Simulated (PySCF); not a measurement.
C$_{3}$H$_{11}$NO$_{3}$Si

```tsv
atom	x (Å)	y (Å)	z (Å)
C	2.6771	0.0494	0.1620
O	1.4428	-0.6139	-0.0082
Si	-0.0836	-0.0115	0.0793
N	-0.7719	-0.1613	1.6110
O	-0.9652	-0.9135	-0.9473
C	-1.5892	-2.1120	-0.7257
O	0.2125	1.5835	-0.2304
C	-0.6113	2.5722	-0.8146
H	2.8937	0.3391	1.2171
H	2.6383	0.9963	-0.3549
H	3.5510	-0.4994	-0.2238
H	-1.7907	-0.4317	1.5912
H	-0.3926	-0.2890	2.5205
H	-1.0847	-2.6678	-0.0066
H	-1.4681	-2.6357	-1.7199
H	-2.7144	-2.1170	-0.6640
H	-0.4539	3.4943	-0.1713
H	-1.7506	2.4113	-0.6627
H	-0.4821	2.6421	-1.8599
```

Geometry: GFN2-xTB, MD frame at 250 fs, 400 K.

The calculation used PBE0/pcSseg-1, SCF density, gas phase, non-relativistic in PySCF.

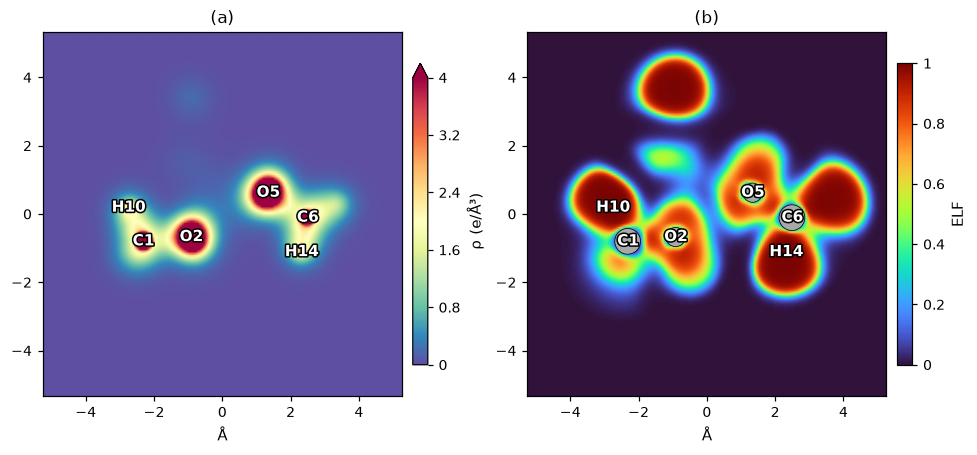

Figure 1. (a) total electron density; (b) electron localisation function on the plane of atoms O2, C1 and H10. Grey discs cover the atomic cores in the ELF map.

Interpret the plot.

Answer.
- The plane passes through C, O and H nuclei.
- C–O (1.37 Å): ρ at the midpoint is about 2.2 e/Å³, with its minimum of 1.8 e/Å³ about 0.5 Å from C; the ELF peaks at about 0.90 between the atoms; a shared but strongly polarised pair.
- C–O (1.41 Å): ρ at the midpoint is about 2 e/Å³, with its minimum of 1.7 e/Å³ about 0.5 Å from C; the ELF peaks at about 0.90 between the atoms, as expected for a shared but strongly polarised pair.
- C–H (1.04 Å): the density is about 2.2 e/Å³ at the midpoint; the ELF climbs to about 1 towards the hydrogen, as it does in any bond to H (an ordinary covalent bond to hydrogen).
- The ELF also peaks beside O2 and O5, away from the bonds: lone-pair regions.

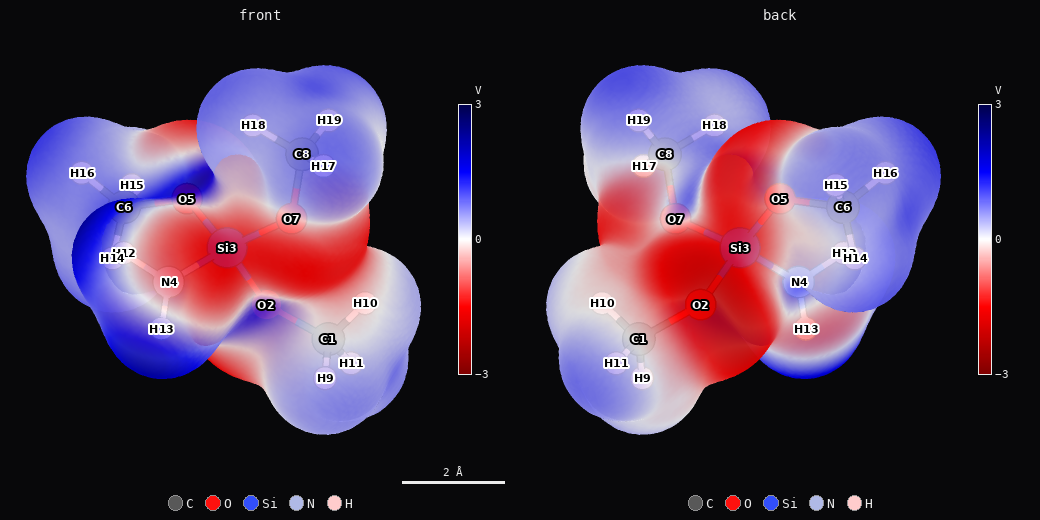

Figure 2. The electrostatic potential painted on the density surface at 0.004 e/bohr³, seen from the front and from behind; red is negative and blue positive.

Which sites attract a positive test charge, and which a negative one?

Answer. A positive charge is drawn to the negative regions and a negative charge to the positive ones. The most negative region (about −2.0 V) lies over O2, the most positive (about +2.2 V) over H12 and H13. O2 is a likely acceptor of a hydrogen bond.

Run time: the PBE0/pcSseg-1 NMR shielding run behind this (19 atoms in its input) took 92 s (wall time) on one thread (processor not recorded).
